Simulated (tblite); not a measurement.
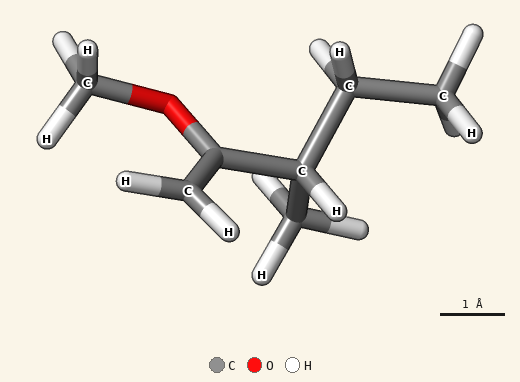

Fig. 1: The input geometry (stick view, seen at a tilt). Bond lengths as drawn: C–C 1.33 to 1.54 Å, C–H 1.07 to 1.10 Å and C–O 1.36 to 1.40 Å.

C7H14O: frequency calculation

The run: frequency calculation of C7H14O. Method and program: GFN2-xTB harmonic vibrations, gas phase (tblite 0.8.0).

## Input file
```
{"job": {"kind": "ir", "xc": "GFN2-xTB", "basis": "xTB"}, "charge": 0, "multiplicity": 1}
C      1.385674     1.744368     0.465749
C      0.852074     0.590758     0.084120
O      1.506102    -0.604035     0.004345
C      2.857937    -0.642941     0.381368
C     -0.597486     0.444514    -0.319400
C     -0.680410     0.016260    -1.785412
C     -1.287134    -0.561103     0.614904
C     -2.804838    -0.552031     0.484200
H      2.413639     1.857730     0.756877
H      0.785312     2.633832     0.494379
H      3.177236    -1.675192     0.244906
H      3.468873     0.013483    -0.247047
H      2.987355    -0.356771     1.430640
H     -1.715426    -0.046497    -2.110084
H     -0.166978     0.739368    -2.416000
H     -0.208386    -0.954302    -1.914974
H     -0.900258    -1.559277     0.404356
H     -1.021038    -0.312130     1.645454
H     -3.246741    -1.243084     1.198522
H     -3.198112     0.442980     0.682645
H     -3.115703    -0.853117    -0.512486
H     -1.078667     1.420409    -0.204338
```

The first line tells a small driver script what to run in tblite; the rest is the geometry in Å.

Run as:
```bash
OMP_NUM_THREADS=1 python <driver script> task.json out
```

## What the program printed
```
mode    cm-1     km/mol
  1      45.9      0.11
  2      64.6      0.15
  3      96.4      4.54
  4     172.8      1.75
  5     201.6      0.18
  6     215.1      2.16
  7     237.5      0.03
  8     253.3      0.73
  9     291.9      1.13
 10     343.2      0.50
 11     350.5      1.05
 12     480.0      0.61
 13     594.0      0.68
 14     618.8      6.54
 15     699.8      5.57
 16     801.3      2.53
 17     825.0     32.51
 18     825.5     20.30
 19     909.1     16.35
 20     945.1     18.51
 21     984.7      5.32
 22    1014.5      2.19
 23    1041.1      6.09
 24    1088.8     13.20
 25    1107.5     60.00
 26    1124.6      2.07
 27    1146.9      0.32
 28    1163.2      9.79
 29    1181.3      1.57
 30    1252.0      0.63
 31    1263.5    108.71
 32    1278.3      3.12
 33    1316.5      4.44
 34    1350.2      0.74
 35    1396.6      0.25
 36    1402.1      2.66
 37    1413.9      1.07
 38    1425.4      3.31
 39    1469.1      3.67
 40    1488.3      0.93
 41    1490.8      5.25
 42    1495.3      2.62
 43    1501.2      3.83
 44    1504.9      2.97
 45    1512.9      1.18
 46    1715.3    139.07
 47    2924.8     41.63
 48    2941.7     33.82
 49    2946.9     33.13
 50    2966.6     44.02
 51    2995.3     20.78
 52    3022.0     17.66
 53    3028.7     29.91
 54    3029.9     60.15
 55    3033.9     46.10
 56    3042.6     11.46
 57    3046.6     25.53
 58    3049.0     66.47
 59    3134.3     18.98
 60    3158.6     38.66
ZPE 510.931  H(298)-E 540.749  G(298)-E 420.161 kJ/mol  S 404.46 J/(mol K)
```

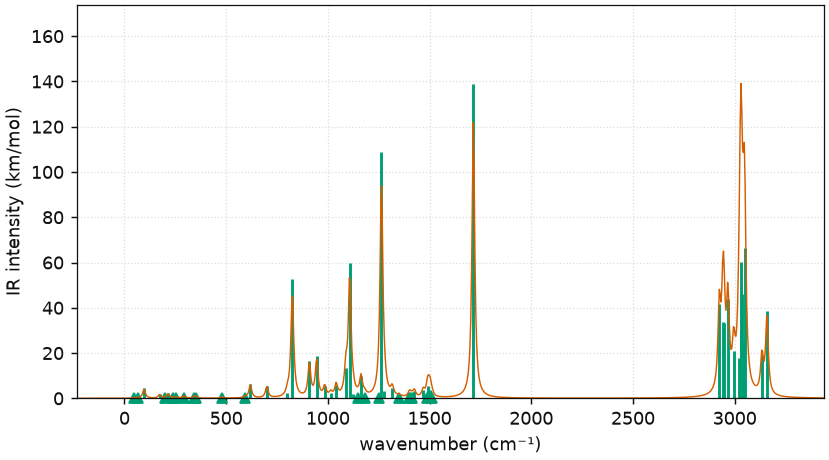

Fig. 2: Harmonic infrared spectrum, unscaled: sticks (degenerate modes added up, dark ones marked on the axis) with a Lorentzian envelope of 16 cm⁻¹ full width, scaled to the tallest stick. 60 modes from 46 to 3159 cm⁻¹, none imaginary. The strongest line is at 1715 cm⁻¹ (139 km/mol).

## Key numbers

- outcome: converged
- total energy: −712.1563 eV
- zero-point energy: 122.1150 kcal/mol
- hardware: 1 CPU thread, shared host
- wall time: 0.89 s
- peak memory: 0.47 GiB

Hardware used: one thread of Arm Neoverse V1. The machine was shared with other jobs.
